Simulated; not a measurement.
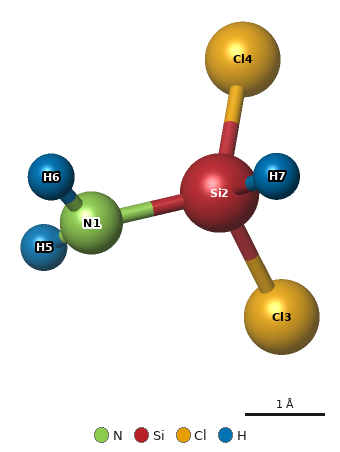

This is the input geometry for a relaxation of SiNH$_{3}$Cl$_{2}$. A ball-and-stick model, seen at a tilt.

The start comes from PBE-D4/def2-SVP.

These are results of RKS PBE0-D4/def2-TZVP, not measurements.

Input
```yaml
crystal:
  periodic: [false, false, false]
  atoms:
    - {symbol: N, position_ang: [-0.027713, 1.123633, -0.052345]}
    - {symbol: Si, position_ang: [0.229633, -0.576457, -0.032143]}
    - {symbol: Cl, position_ang: [0.704638, -1.103399, 1.912973]}
    - {symbol: Cl, position_ang: [-1.418216, -1.734417, -0.583514]}
    - {symbol: H, position_ang: [-0.654729, 1.543937, 0.638819]}
    - {symbol: H, position_ang: [-0.108719, 1.596106, -0.956882]}
    - {symbol: H, position_ang: [1.336307, -0.917403, -0.972608]}
basis:
  gaussian: {orbitals: def2-TZVP}
hamiltonian: {xc: pbe0, dispersion: d4}
relax: {f_tol: 0.005, max_steps: 150}
```

Question: Where does the relaxation end?

Answer: The energy falls by 0.044 eV in 7 accepted moves (9 points after the start). Largest force component: 0.56 eV/Å at the start, 0.00081 eV/Å at the end. The line search rejected the trial steps at points 3, 8 of the run, counted from 0. The atom that moves furthest after the best rigid fit is H5 (0.067 Å). By element the largest moves are H 0.067 Å, Cl 0.042 Å, N 0.037 Å, Si 0.011 Å. Near-neighbour distances that change, for instance: Si2–Cl4 2.088 → 2.056 Å, Si2–Cl3 2.070 → 2.041 Å, N1–Si2 1.720 → 1.692 Å, Si2–H7 1.492 → 1.472 Å.

The structure at the end:

```xyz
7

N    -0.0518    1.0996   -0.0663
Si    0.2217   -0.5695   -0.0348
Cl    0.6809   -1.0796    1.8872
Cl   -1.3829   -1.7257   -0.5954
H    -0.5911    1.5449    0.6589
H    -0.1382    1.5809   -0.9475
H     1.3227   -0.9186   -0.9477
```

After the run, drawn alike:

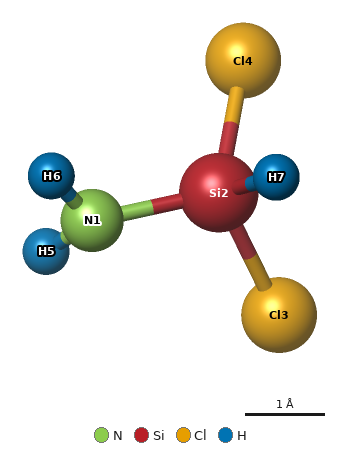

Cost: a run of the PBE0-D4/def2-TZVP relaxation behind this (7 atoms in its input) took 29 s of wall time on 2 threads of AMD EPYC 7R13. Command: `dft run in.yaml --threads 2 --pin off --events-out ev --progress --plain --max-ram 22528MiB --backend cpu`. The host was shared, and the program was a development build.
